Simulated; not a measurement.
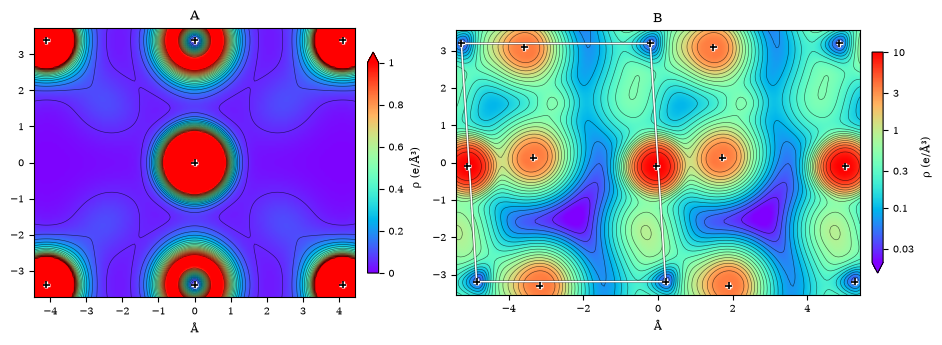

The valence charge density (pseudo) of 2 systems, each on a plane through atoms (crosses mark nuclei in the plane).

The calculation used an electronic-structure code, DFT, r2SCAN+rVV10, plane waves, PAW.

System 1: SrAsBr₅, the (11̄0) plane of the conventional cell. Space group P4/mmm; a cell that goes back to a database of computed crystals (as listed there, or changed since), not necessarily the ambient phase; started from the MgPPd5-123 prototype, which need not be the ambient phase.

System 2: Ti₂SiN₄, the (011̄) plane of the conventional cell. Space group Pm; a cell that goes back to a database of computed crystals (as listed there, or changed since), not necessarily the ambient phase; started from the Al2ZnSe4-6 prototype, which need not be the ambient phase; computed without spin polarisation.

```
Ti Si N
1.0
     5.05960    0.00000   -0.17408
     0.00000    3.11687    0.00000
    -0.21825    0.00000    5.57854
Ti Si N
2 1 4
Cartesian
  2.3566 1.5584 4.4834
  4.9177 1.5584 0.8077
  2.5156 0.0000 1.8070
  4.2023 0.0000 1.6302
  4.1304 1.5584 4.6911
  1.9309 1.5584 0.9709
  1.9871 0.0000 3.4215
```

**Match each panel to its system.**

Panel A is system 1, SrAsBr₅: the plane holds Sr, As and Br. Sr–Br (3.38 Å): the density is about 0.09 e/Å³ at the midpoint. Panel B is system 2, Ti₂SiN₄: the plane holds Ti, Si and N. Si–N (1.70 Å): ρ at the midpoint is about 1.2 e/Å³.

Of two timed runs behind this (r2SCAN+rVV10 relaxation; inputs of 7 atoms), the shorter needed 1.7 min of wall time and the longer 3.2 min, on 4 threads of AMD EPYC (Zen 3) or Intel Xeon at 2.5 GHz (Skylake/Cascade Lake). Launch command: `dft run input.yaml --threads 4 --pin off --max-ram 4608MiB --backend cpu --events-out ev --progress --plain --runs-dir out`. The hosts were shared, so the times are rough. The program was a development build.
